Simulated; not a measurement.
Molecular dynamics of AlNH₅Br (part 1 of 4)

System: AlNH₅Br.
Method: RHF/def2-SVP.

It belongs to a series of runs on one base structure; here: dynamics from the highest image of the converged band. Figures and captions count atoms from 1; the log counts them from 0 in places.

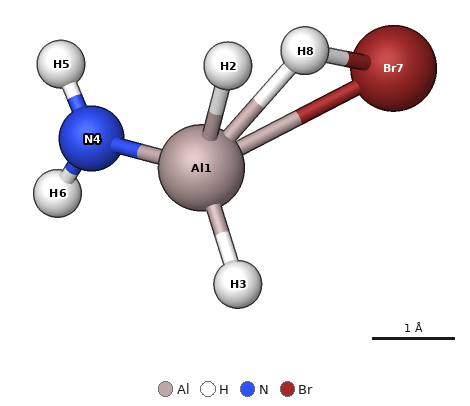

Figure 1. The starting structure (ball-and-stick view, seen at a tilt; atoms are numbered from 1 in the order of the input). Sticks mark near contacts. Bond lengths as drawn: Al–Br 2.75 Å, Al–H 1.56 to 1.96 Å, Al–N 1.76 Å, Br–H 1.62 Å and H–N 1.00 Å.

### Summary

| quantity | value |
| --- | --- |
| outcome | finished |
| mean temperature over the second half | 1826 K |
| trajectory | 200 steps, 100 fs |
| ensemble | nve |
| temperature in the input | 100.0 K |
| time step | 0.5 fs |
| potential energy (last step) | −78132.1825 eV |
| mean-field energy (last step) | −78132.1825 eV |
| largest force (length of the vector) (last step) | 3.554 eV/Å |
| hardware | 1 thread of Arm Neoverse V1, 24 GiB of memory available, shared host |
| wall time | 5.5 min |
| peak memory | 0.16 GiB |

### Notes

So short a trajectory is not equilibrated.

### Input
```yaml
crystal:
  periodic: [false, false, false]
  atoms:
    - { symbol: Al, position_ang: [-0.08463, 0.237785, -0.06511] }
    - { symbol: H, position_ang: [-0.172145, -0.138762, 1.562577] }
    - { symbol: H, position_ang: [1.345942, 0.238783, -0.69277] }
    - { symbol: "N", position_ang: [-1.585104, -0.103083, -0.926099] }
    - { symbol: H, position_ang: [-2.484774, -0.23979, -0.50693] }
    - { symbol: H, position_ang: [-1.681009, -0.061563, -1.923114] }
    - { symbol: Br, position_ang: [-0.171506, 2.576179, 1.384021] }
    - { symbol: H, position_ang: [-0.187876, 0.994649, 1.742125] }
basis:
  gaussian: { orbitals: def2-SVP }
hamiltonian:
  xc: hf
md:
  timestep: 0.5
  n_steps: 200
  ensemble: nve
  temperature: 100.0
  initial_velocities: maxwell_boltzmann
  seed: 7296
```

Command:
```bash
dft run input.yaml --threads 1 --pin off --max-ram 2048MiB --backend cpu --events-out ev --progress --plain --runs-dir out
```

### What the program printed
```
Engine: dft, aarch64-unknown-linux-gnu
Functional definition: HF
  exchange = exact_x
  correlation = 0
931 factors; integrals over basis functions are off by at most 5.5e-4 eV
mean field evaluation 1: about -78128.2824 eV, gradient 3.3e1 eV
mean field evaluation 2: about -78128.3142 eV, gradient 3.3e1 eV
mean field evaluation 4: about -78130.9614 eV, gradient 2.3e0 eV
mean field evaluation 8: about -78130.9873 eV, gradient 1.4e-1 eV
mean field -78130.98738876 eV, -2871.2608274516 hartree, gradient 1.9e-5 eV, S^2 0.000000; 0 other end points of the search recorded, 0 dependent functions left out
the calculation of the forces begins
reference -78130.98738876 eV, -2871.2608274516 hartree; 30, 30 occupied and 59, 59 virtual orbitals, 931 factors
md step     0: t =     0.00 fs  T =   100.0 K  F+E_penalty+E_count = -78130.98738876 eV  E_kin = 0.077556 eV  conserved = -78130.90983276 eV  (34 SCF iters)
these checks for a lower state are left out or cut short: starts, cluster_reference, orbital_swaps, neighbouring_geometries, increment
931 factors; integrals over basis functions are off by at most 5.5e-4 eV
mean field evaluation 16: about -78130.9863 eV, gradient 1.0e-3 eV
mean field -78130.98626334 eV, -2871.2607860930 hartree, gradient 1.3e-5 eV, S^2 0.000000; 0 other end points of the search recorded, 0 dependent functions left out
the calculation of the forces begins
reference -78130.98626334 eV, -2871.2607860930 hartree; 30, 30 occupied and 59, 59 virtual orbitals, 931 factors
md step     1: t =     0.50 fs  T =    98.6 K  F+E_penalty+E_count = -78130.98626334 eV  E_kin = 0.076451 eV  conserved = -78130.90981215 eV  (26 SCF iters)
[... from here on the SCF iterations and repeated set-up lines of each step are left out, up to the last step ...]
md step     2: t =     1.00 fs  T =    94.7 K  F+E_penalty+E_count = -78130.98321208 eV  E_kin = 0.073453 eV  conserved = -78130.90975944 eV  (26 SCF iters)
md step     3: t =     1.50 fs  T =    89.4 K  F+E_penalty+E_count = -78130.97905962 eV  E_kin = 0.069362 eV  conserved = -78130.90969784 eV  (26 SCF iters)
md step     4: t =     2.00 fs  T =    84.0 K  F+E_penalty+E_count = -78130.97477661 eV  E_kin = 0.065126 eV  conserved = -78130.90965018 eV  (26 SCF iters)
md step     5: t =     2.50 fs  T =    79.3 K  F+E_penalty+E_count = -78130.97111580 eV  E_kin = 0.061484 eV  conserved = -78130.90963133 eV  (26 SCF iters)
md step     6: t =     3.00 fs  T =    75.7 K  F+E_penalty+E_count = -78130.96838083 eV  E_kin = 0.058739 eV  conserved = -78130.90964205 eV  (26 SCF iters)
md step     7: t =     3.50 fs  T =    73.2 K  F+E_penalty+E_count = -78130.96641041 eV  E_kin = 0.056740 eV  conserved = -78130.90967007 eV  (26 SCF iters)
md step     8: t =     4.00 fs  T =    71.0 K  F+E_penalty+E_count = -78130.96477531 eV  E_kin = 0.055082 eV  conserved = -78130.90969378 eV  (26 SCF iters)
md step     9: t =     4.50 fs  T =    68.9 K  F+E_penalty+E_count = -78130.96311928 eV  E_kin = 0.053428 eV  conserved = -78130.90969102 eV  (25 SCF iters)
md step    10: t =     5.00 fs  T =    66.9 K  F+E_penalty+E_count = -78130.96150302 eV  E_kin = 0.051853 eV  conserved = -78130.90964994 eV  (25 SCF iters)
md step    11: t =     5.50 fs  T =    65.8 K  F+E_penalty+E_count = -78130.96057951 eV  E_kin = 0.051002 eV  conserved = -78130.90957791 eV  (25 SCF iters)
md step    12: t =     6.00 fs  T =    67.0 K  F+E_penalty+E_count = -78130.96147432 eV  E_kin = 0.051974 eV  conserved = -78130.90950023 eV  (25 SCF iters)
md step    13: t =     6.50 fs  T =    72.1 K  F+E_penalty+E_count = -78130.96539457 eV  E_kin = 0.055948 eV  conserved = -78130.90944691 eV  (25 SCF iters)
md step    14: t =     7.00 fs  T =    82.2 K  F+E_penalty+E_count = -78130.97317304 eV  E_kin = 0.063739 eV  conserved = -78130.90943369 eV  (25 SCF iters)
md step    15: t =     7.50 fs  T =    97.5 K  F+E_penalty+E_count = -78130.98503282 eV  E_kin = 0.075582 eV  conserved = -78130.90945113 eV  (27 SCF iters)
md step    16: t =     8.00 fs  T =   117.7 K  F+E_penalty+E_count = -78131.00073351 eV  E_kin = 0.091261 eV  conserved = -78130.90947255 eV  (27 SCF iters)
md step    17: t =     8.50 fs  T =   142.5 K  F+E_penalty+E_count = -78131.01999182 eV  E_kin = 0.110519 eV  conserved = -78130.90947268 eV  (26 SCF iters)
md step    18: t =     9.00 fs  T =   172.0 K  F+E_penalty+E_count = -78131.04287743 eV  E_kin = 0.133427 eV  conserved = -78130.90945083 eV  (31 SCF iters)
md step    19: t =     9.50 fs  T =   206.8 K  F+E_penalty+E_count = -78131.06985994 eV  E_kin = 0.160418 eV  conserved = -78130.90944163 eV  (31 SCF iters)
md step    20: t =    10.00 fs  T =   247.3 K  F+E_penalty+E_count = -78131.10133518 eV  E_kin = 0.191819 eV  conserved = -78130.90951618 eV  (31 SCF iters)
md step    21: t =    10.50 fs  T =   292.5 K  F+E_penalty+E_count = -78131.13663214 eV  E_kin = 0.226862 eV  conserved = -78130.90977060 eV  (31 SCF iters)
md step    22: t =    11.00 fs  T =   338.4 K  F+E_penalty+E_count = -78131.17271313 eV  E_kin = 0.262423 eV  conserved = -78130.91028984 eV  (31 SCF iters)
md step    23: t =    11.50 fs  T =   376.7 K  F+E_penalty+E_count = -78131.20319506 eV  E_kin = 0.292148 eV  conserved = -78130.91104723 eV  (31 SCF iters)
md step    24: t =    12.00 fs  T =   396.4 K  F+E_penalty+E_count = -78131.21920041 eV  E_kin = 0.307470 eV  conserved = -78130.91173078 eV  (34 SCF iters)
md step    25: t =    12.50 fs  T =   390.4 K  F+E_penalty+E_count = -78131.21440829 eV  E_kin = 0.302762 eV  conserved = -78130.91164585 eV  (31 SCF iters)
md step    26: t =    13.00 fs  T =   367.1 K  F+E_penalty+E_count = -78131.19490780 eV  E_kin = 0.284717 eV  conserved = -78130.91019044 eV  (31 SCF iters)
md step    27: t =    13.50 fs  T =   358.3 K  F+E_penalty+E_count = -78131.18599719 eV  E_kin = 0.277910 eV  conserved = -78130.90808727 eV  (31 SCF iters)
md step    28: t =    14.00 fs  T =   402.4 K  F+E_penalty+E_count = -78131.21962544 eV  E_kin = 0.312117 eV  conserved = -78130.90750835 eV  (26 SCF iters)
md step    29: t =    14.50 fs  T =   508.8 K  F+E_penalty+E_count = -78131.30392970 eV  E_kin = 0.394577 eV  conserved = -78130.90935243 eV  (26 SCF iters)
md step    30: t =    15.00 fs  T =   644.3 K  F+E_penalty+E_count = -78131.41149345 eV  E_kin = 0.499699 eV  conserved = -78130.91179437 eV  (32 SCF iters)
md step    31: t =    15.50 fs  T =   762.7 K  F+E_penalty+E_count = -78131.50445196 eV  E_kin = 0.591521 eV  conserved = -78130.91293111 eV  (33 SCF iters)
md step    32: t =    16.00 fs  T =   838.1 K  F+E_penalty+E_count = -78131.56257705 eV  E_kin = 0.649968 eV  conserved = -78130.91260935 eV  (31 SCF iters)
md step    33: t =    16.50 fs  T =   872.0 K  F+E_penalty+E_count = -78131.58782884 eV  E_kin = 0.676260 eV  conserved = -78130.91156861 eV  (31 SCF iters)
md step    34: t =    17.00 fs  T =   882.1 K  F+E_penalty+E_count = -78131.59454273 eV  E_kin = 0.684128 eV  conserved = -78130.91041474 eV  (32 SCF iters)
md step    35: t =    17.50 fs  T =   890.5 K  F+E_penalty+E_count = -78131.60005258 eV  E_kin = 0.690631 eV  conserved = -78130.90942119 eV  (32 SCF iters)
md step    36: t =    18.00 fs  T =   916.9 K  F+E_penalty+E_count = -78131.61983766 eV  E_kin = 0.711139 eV  conserved = -78130.90869844 eV  (32 SCF iters)
md step    37: t =    18.50 fs  T =   976.0 K  F+E_penalty+E_count = -78131.66526992 eV  E_kin = 0.756908 eV  conserved = -78130.90836156 eV  (32 SCF iters)
md step    38: t =    19.00 fs  T =  1074.0 K  F+E_penalty+E_count = -78131.74155988 eV  E_kin = 0.832946 eV  conserved = -78130.90861346 eV  (31 SCF iters)
md step    39: t =    19.50 fs  T =  1205.5 K  F+E_penalty+E_count = -78131.84466878 eV  E_kin = 0.934935 eV  conserved = -78130.90973412 eV  (31 SCF iters)
md step    40: t =    20.00 fs  T =  1348.3 K  F+E_penalty+E_count = -78131.95754238 eV  E_kin = 1.045655 eV  conserved = -78130.91188772 eV  (31 SCF iters)
md step    41: t =    20.50 fs  T =  1462.7 K  F+E_penalty+E_count = -78132.04898743 eV  E_kin = 1.134423 eV  conserved = -78130.91456474 eV  (31 SCF iters)
md step    42: t =    21.00 fs  T =  1505.9 K  F+E_penalty+E_count = -78132.08370863 eV  E_kin = 1.167947 eV  conserved = -78130.91576195 eV  (31 SCF iters)
md step    43: t =    21.50 fs  T =  1470.8 K  F+E_penalty+E_count = -78132.05339398 eV  E_kin = 1.140719 eV  conserved = -78130.91267514 eV  (31 SCF iters)
md step    44: t =    22.00 fs  T =  1425.4 K  F+E_penalty+E_count = -78132.01229243 eV  E_kin = 1.105507 eV  conserved = -78130.90678588 eV  (31 SCF iters)
md step    45: t =    22.50 fs  T =  1470.8 K  F+E_penalty+E_count = -78132.04664549 eV  E_kin = 1.140678 eV  conserved = -78130.90596783 eV  (32 SCF iters)
md step    46: t =    23.00 fs  T =  1619.4 K  F+E_penalty+E_count = -78132.16759355 eV  E_kin = 1.255953 eV  conserved = -78130.91164048 eV  (32 SCF iters)
md step    47: t =    23.50 fs  T =  1776.1 K  F+E_penalty+E_count = -78132.29337062 eV  E_kin = 1.377448 eV  conserved = -78130.91592259 eV  (31 SCF iters)
md step    48: t =    24.00 fs  T =  1855.2 K  F+E_penalty+E_count = -78132.35436700 eV  E_kin = 1.438826 eV  conserved = -78130.91554075 eV  (31 SCF iters)
md step    49: t =    24.50 fs  T =  1849.8 K  F+E_penalty+E_count = -78132.34747742 eV  E_kin = 1.434604 eV  conserved = -78130.91287310 eV  (31 SCF iters)
md step    50: t =    25.00 fs  T =  1802.8 K  F+E_penalty+E_count = -78132.30847132 eV  E_kin = 1.398199 eV  conserved = -78130.91027240 eV  (31 SCF iters)
md step    51: t =    25.50 fs  T =  1763.5 K  F+E_penalty+E_count = -78132.27630682 eV  E_kin = 1.367720 eV  conserved = -78130.90858660 eV  (32 SCF iters)
md step    52: t =    26.00 fs  T =  1766.0 K  F+E_penalty+E_count = -78132.27753433 eV  E_kin = 1.369628 eV  conserved = -78130.90790636 eV  (32 SCF iters)
md step    53: t =    26.50 fs  T =  1824.3 K  F+E_penalty+E_count = -78132.32307828 eV  E_kin = 1.414860 eV  conserved = -78130.90821827 eV  (32 SCF iters)
md step    54: t =    27.00 fs  T =  1931.8 K  F+E_penalty+E_count = -78132.40780647 eV  E_kin = 1.498188 eV  conserved = -78130.90961802 eV  (32 SCF iters)
md step    55: t =    27.50 fs  T =  2059.6 K  F+E_penalty+E_count = -78132.50947689 eV  E_kin = 1.597326 eV  conserved = -78130.91215102 eV  (31 SCF iters)
md step    56: t =    28.00 fs  T =  2159.1 K  F+E_penalty+E_count = -78132.58970366 eV  E_kin = 1.674519 eV  conserved = -78130.91518426 eV  (31 SCF iters)
md step    57: t =    28.50 fs  T =  2179.2 K  F+E_penalty+E_count = -78132.60652553 eV  E_kin = 1.690092 eV  conserved = -78130.91643349 eV  (31 SCF iters)
md step    58: t =    29.00 fs  T =  2111.4 K  F+E_penalty+E_count = -78132.55029049 eV  E_kin = 1.637542 eV  conserved = -78130.91274803 eV  (31 SCF iters)
md step    59: t =    29.50 fs  T =  2033.7 K  F+E_penalty+E_count = -78132.48345227 eV  E_kin = 1.577294 eV  conserved = -78130.90615791 eV  (31 SCF iters)
md step    60: t =    30.00 fs  T =  2056.9 K  F+E_penalty+E_count = -78132.50104705 eV  E_kin = 1.595228 eV  conserved = -78130.90581930 eV  (32 SCF iters)
md step    61: t =    30.50 fs  T =  2185.9 K  F+E_penalty+E_count = -78132.60762123 eV  E_kin = 1.695270 eV  conserved = -78130.91235149 eV  (32 SCF iters)
md step    62: t =    31.00 fs  T =  2311.9 K  F+E_penalty+E_count = -78132.70951715 eV  E_kin = 1.792979 eV  conserved = -78130.91653842 eV  (31 SCF iters)
md step    63: t =    31.50 fs  T =  2349.4 K  F+E_penalty+E_count = -78132.73766584 eV  E_kin = 1.822098 eV  conserved = -78130.91556793 eV  (31 SCF iters)
md step    64: t =    32.00 fs  T =  2301.6 K  F+E_penalty+E_count = -78132.69749179 eV  E_kin = 1.785017 eV  conserved = -78130.91247440 eV  (31 SCF iters)
md step    65: t =    32.50 fs  T =  2220.3 K  F+E_penalty+E_count = -78132.63170554 eV  E_kin = 1.721964 eV  conserved = -78130.90974140 eV  (31 SCF iters)
md step    66: t =    33.00 fs  T =  2158.0 K  F+E_penalty+E_count = -78132.58179486 eV  E_kin = 1.673644 eV  conserved = -78130.90815129 eV  (32 SCF iters)
md step    67: t =    33.50 fs  T =  2147.3 K  F+E_penalty+E_count = -78132.57306000 eV  E_kin = 1.665333 eV  conserved = -78130.90772713 eV  (34 SCF iters)
md step    68: t =    34.00 fs  T =  2197.2 K  F+E_penalty+E_count = -78132.61243078 eV  E_kin = 1.704024 eV  conserved = -78130.90840643 eV  (32 SCF iters)
md step    69: t =    34.50 fs  T =  2293.4 K  F+E_penalty+E_count = -78132.68893077 eV  E_kin = 1.778702 eV  conserved = -78130.91022869 eV  (32 SCF iters)
md step    70: t =    35.00 fs  T =  2399.1 K  F+E_penalty+E_count = -78132.77377715 eV  E_kin = 1.860680 eV  conserved = -78130.91309763 eV  (33 SCF iters)
md step    71: t =    35.50 fs  T =  2460.1 K  F+E_penalty+E_count = -78132.82397335 eV  E_kin = 1.907964 eV  conserved = -78130.91600922 eV  (33 SCF iters)
md step    72: t =    36.00 fs  T =  2429.9 K  F+E_penalty+E_count = -78132.80072369 eV  E_kin = 1.884553 eV  conserved = -78130.91617079 eV  (32 SCF iters)
md step    73: t =    36.50 fs  T =  2321.5 K  F+E_penalty+E_count = -78132.71142370 eV  E_kin = 1.800448 eV  conserved = -78130.91097539 eV  (33 SCF iters)
md step    74: t =    37.00 fs  T =  2235.2 K  F+E_penalty+E_count = -78132.63850186 eV  E_kin = 1.733528 eV  conserved = -78130.90497371 eV  (38 SCF iters)
md step    75: t =    37.50 fs  T =  2269.1 K  F+E_penalty+E_count = -78132.66689446 eV  E_kin = 1.759802 eV  conserved = -78130.90709293 eV  (40 SCF iters)
md step    76: t =    38.00 fs  T =  2389.7 K  F+E_penalty+E_count = -78132.76730548 eV  E_kin = 1.853325 eV  conserved = -78130.91398038 eV  (38 SCF iters)
md step    77: t =    38.50 fs  T =  2478.3 K  F+E_penalty+E_count = -78132.83883305 eV  E_kin = 1.922068 eV  conserved = -78130.91676516 eV  (38 SCF iters)
md step    78: t =    39.00 fs  T =  2470.8 K  F+E_penalty+E_count = -78132.83119622 eV  E_kin = 1.916281 eV  conserved = -78130.91491534 eV  (38 SCF iters)
md step    79: t =    39.50 fs  T =  2388.3 K  F+E_penalty+E_count = -78132.76404342 eV  E_kin = 1.852286 eV  conserved = -78130.91175732 eV  (38 SCF iters)
md step    80: t =    40.00 fs  T =  2286.4 K  F+E_penalty+E_count = -78132.68248347 eV  E_kin = 1.773213 eV  conserved = -78130.90927091 eV  (40 SCF iters)
md step    81: t =    40.50 fs  T =  2213.7 K  F+E_penalty+E_count = -78132.62483433 eV  E_kin = 1.716884 eV  conserved = -78130.90794998 eV  (39 SCF iters)
md step    82: t =    41.00 fs  T =  2197.7 K  F+E_penalty+E_count = -78132.61221222 eV  E_kin = 1.704430 eV  conserved = -78130.90778176 eV  (39 SCF iters)
md step    83: t =    41.50 fs  T =  2241.6 K  F+E_penalty+E_count = -78132.64726121 eV  E_kin = 1.738493 eV  conserved = -78130.90876822 eV  (39 SCF iters)
md step    84: t =    42.00 fs  T =  2324.8 K  F+E_penalty+E_count = -78132.71401763 eV  E_kin = 1.803055 eV  conserved = -78130.91096242 eV  (39 SCF iters)
md step    85: t =    42.50 fs  T =  2403.5 K  F+E_penalty+E_count = -78132.77818287 eV  E_kin = 1.864097 eV  conserved = -78130.91408602 eV  (39 SCF iters)
md step    86: t =    43.00 fs  T =  2420.6 K  F+E_penalty+E_count = -78132.79393946 eV  E_kin = 1.877317 eV  conserved = -78130.91662256 eV  (36 SCF iters)
md step    87: t =    43.50 fs  T =  2339.7 K  F+E_penalty+E_count = -78132.72989272 eV  E_kin = 1.814556 eV  conserved = -78130.91533632 eV  (37 SCF iters)
md step    88: t =    44.00 fs  T =  2199.9 K  F+E_penalty+E_count = -78132.61507883 eV  E_kin = 1.706134 eV  conserved = -78130.90894443 eV  (39 SCF iters)
md step    89: t =    44.50 fs  T =  2116.7 K  F+E_penalty+E_count = -78132.54628671 eV  E_kin = 1.641640 eV  conserved = -78130.90464657 eV  (37 SCF iters)
md step    90: t =    45.00 fs  T =  2159.0 K  F+E_penalty+E_count = -78132.58358002 eV  E_kin = 1.674451 eV  conserved = -78130.90912888 eV  (38 SCF iters)
md step    91: t =    45.50 fs  T =  2255.3 K  F+E_penalty+E_count = -78132.66453366 eV  E_kin = 1.749152 eV  conserved = -78130.91538198 eV  (38 SCF iters)
md step    92: t =    46.00 fs  T =  2292.1 K  F+E_penalty+E_count = -78132.69419907 eV  E_kin = 1.777699 eV  conserved = -78130.91649966 eV  (38 SCF iters)
md step    93: t =    46.50 fs  T =  2233.4 K  F+E_penalty+E_count = -78132.64612528 eV  E_kin = 1.732170 eV  conserved = -78130.91395508 eV  (37 SCF iters)
md step    94: t =    47.00 fs  T =  2116.1 K  F+E_penalty+E_count = -78132.55210652 eV  E_kin = 1.641184 eV  conserved = -78130.91092225 eV  (39 SCF iters)
md step    95: t =    47.50 fs  T =  1995.9 K  F+E_penalty+E_count = -78132.45675429 eV  E_kin = 1.547933 eV  conserved = -78130.90882108 eV  (39 SCF iters)
md step    96: t =    48.00 fs  T =  1914.9 K  F+E_penalty+E_count = -78132.39297652 eV  E_kin = 1.485100 eV  conserved = -78130.90787615 eV  (38 SCF iters)
md step    97: t =    48.50 fs  T =  1892.8 K  F+E_penalty+E_count = -78132.37603280 eV  E_kin = 1.468006 eV  conserved = -78130.90802683 eV  (38 SCF iters)
md step    98: t =    49.00 fs  T =  1926.5 K  F+E_penalty+E_count = -78132.40341142 eV  E_kin = 1.494106 eV  conserved = -78130.90930498 eV  (38 SCF iters)
md step    99: t =    49.50 fs  T =  1989.2 K  F+E_penalty+E_count = -78132.45453627 eV  E_kin = 1.542782 eV  conserved = -78130.91175377 eV  (37 SCF iters)
md step   100: t =    50.00 fs  T =  2032.9 K  F+E_penalty+E_count = -78132.49155069 eV  E_kin = 1.576655 eV  conserved = -78130.91489559 eV  (38 SCF iters)
md step   101: t =    50.50 fs  T =  2002.5 K  F+E_penalty+E_count = -78132.46972571 eV  E_kin = 1.553046 eV  conserved = -78130.91667926 eV  (35 SCF iters)
md step   102: t =    51.00 fs  T =  1878.4 K  F+E_penalty+E_count = -78132.37060400 eV  E_kin = 1.456849 eV  conserved = -78130.91375466 eV  (36 SCF iters)
md step   103: t =    51.50 fs  T =  1727.2 K  F+E_penalty+E_count = -78132.24643371 eV  E_kin = 1.339534 eV  conserved = -78130.90689930 eV  (37 SCF iters)
md step   104: t =    52.00 fs  T =  1666.4 K  F+E_penalty+E_count = -78132.19747865 eV  E_kin = 1.292375 eV  conserved = -78130.90510359 eV  (37 SCF iters)
md step   105: t =    52.50 fs  T =  1724.4 K  F+E_penalty+E_count = -78132.24863441 eV  E_kin = 1.337414 eV  conserved = -78130.91122073 eV  (35 SCF iters)
```
